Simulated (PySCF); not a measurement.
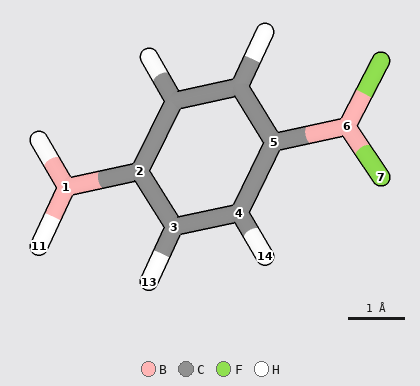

The structure as given in the input (stick view, seen at a tilt; atoms are numbered from 1 in the order of the input).

NMR shielding calculation of C6H6B2F2

C6H6B2F2, computed with GIAO PBE0/cc-pVDZ NMR shielding, non-relativistic, gas phase (PySCF 2.14.0).

The geometry comes from this level: GFN2-xTB. It belongs to a series of runs on one base structure; here: PBE0/cc-pVDZ; conv 1e-11. Figures and captions count atoms from 1; the log counts them from 0 in places.

### The input
```
{"job": {"kind": "nmr", "xc": "PBE0", "basis": "cc-pVDZ", "pop": true, "scf": {"conv": 1e-11}}, "charge": 0, "multiplicity": 1}
B      2.981933    -0.187888    -0.097376
C      1.436373    -0.089671    -0.045951
C      0.757965     1.053810    -0.493838
C     -0.617823     1.143550    -0.453125
C     -1.393985     0.088160     0.042189
B     -2.943439     0.185047     0.092252
F     -3.613885     1.244657    -0.322675
F     -3.711498    -0.784697     0.555112
C     -0.726525    -1.057158     0.494226
C      0.649544    -1.140347     0.449393
H      3.610163     0.703942    -0.516730
H      3.519019    -1.153887     0.282443
H      1.331708     1.884322    -0.879122
H     -1.115705     2.035335    -0.804917
H     -1.309273    -1.880186     0.881473
H      1.137829    -2.036044     0.805235
```

The first line tells a small driver script what to run in PySCF; the rest is the geometry in Å.

Run on 1 CPU thread, shared host.

Run as:
```bash
OMP_NUM_THREADS=1 python <driver script> task.json out
```

### Output
```
final grid: 145104 points
cycle   1  E = -481.1592270558  dE =  1.553e+00  |g| = 6.477e-01  |ddm| = 8.420e+00
cycle   2  E = -481.1062034441  dE =  5.302e-02  |g| = 8.849e-01  |ddm| = 2.242e+00
cycle   3  E = -481.2372057470  dE = -1.310e-01  |g| = 8.141e-02  |ddm| = 1.170e+00
cycle   4  E = -481.2383150783  dE = -1.109e-03  |g| = 5.019e-02  |ddm| = 1.955e-01
cycle   5  E = -481.2390062718  dE = -6.912e-04  |g| = 1.117e-02  |ddm| = 8.640e-02
cycle   6  E = -481.2390416071  dE = -3.534e-05  |g| = 3.368e-03  |ddm| = 2.534e-02
cycle   7  E = -481.2390445297  dE = -2.923e-06  |g| = 5.292e-04  |ddm| = 5.288e-03
cycle   8  E = -481.2390446030  dE = -7.333e-08  |g| = 1.072e-04  |ddm| = 1.222e-03
cycle   9  E = -481.2390446056  dE = -2.604e-09  |g| = 4.630e-05  |ddm| = 2.329e-04
cycle  10  E = -481.2390446061  dE = -5.020e-10  |g| = 1.139e-05  |ddm| = 8.692e-05
cycle  11  E = -481.2390446062  dE = -4.388e-11  |g| = 1.436e-06  |ddm| = 2.532e-05
cycle  12  E = -481.2390446062  dE =  1.364e-12  |g| = 7.277e-07  |ddm| = 4.073e-06
converged SCF energy = -481.2390446062

GIAO shielding tensors (ppm)
atom      isotropic    diamagn.    paramagn.     s11        s22        s33       span
  0 B       38.141     203.077    -164.936     -9.044     -1.133    124.601    133.645
  1 C       53.120     246.741    -193.621    -29.603    -21.315    210.278    239.882
  2 C       56.709     256.951    -200.243    -41.956     34.867    177.215    219.170
  3 C       62.861     258.547    -195.686    -46.181     46.088    188.676    234.857
  4 C       67.199     251.634    -184.435    -26.850     27.978    200.469    227.320
  5 B       88.871     209.558    -120.686     78.794     92.372     95.448     16.654
  6 F      273.955     461.620    -187.665    114.605    310.925    396.335    281.730
  7 F      273.925     461.662    -187.738    114.564    310.931    396.279    281.715
  8 C       62.826     258.552    -195.726    -46.261     46.082    188.657    234.918
  9 C       56.727     256.957    -200.231    -41.942     34.885    177.237    219.179
 10 H       24.047      31.021      -6.973     18.590     26.226     27.327      8.737
 11 H       24.047      31.022      -6.975     18.590     26.226     27.325      8.735
 12 H       23.472      32.160      -8.688     20.160     22.804     27.451      7.291
 13 H       23.521      32.513      -8.991     19.595     22.120     28.849      9.255
 14 H       23.519      32.522      -9.003     19.590     22.113     28.855      9.265
 15 H       23.472      32.165      -8.693     20.161     22.805     27.452      7.291
```

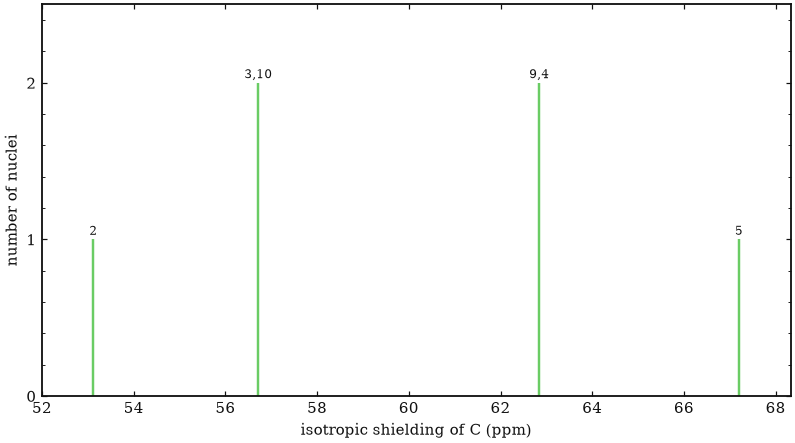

Isotropic shieldings of the carbon nuclei in this fixed geometry, labelled by atom number; shielding grows to the right, so chemical shift grows to the left. The least shielded is C2 (53.1 ppm), the most shielded C5 (67.2 ppm).

### Results in brief

- outcome: converged
- total energy: −481.239045 hartree
- HOMO: −7.77 eV
- LUMO: −2.58 eV
- dipole moment: 0.81 D
- isotropic shielding, B: 38.1 to 88.9 ppm
- isotropic shielding, C: 53.1 to 67.2 ppm
- isotropic shielding, F: 273.9 ppm
- isotropic shielding, H: 23.5 to 24.0 ppm
- wall time: 27 s
- peak memory: 0.76 GiB

### Notes

Settings chosen away from the usual ones: PBE0/cc-pVDZ; conv 1e-11.

Hardware: one thread of Arm Neoverse V1. The machine was shared with other jobs.
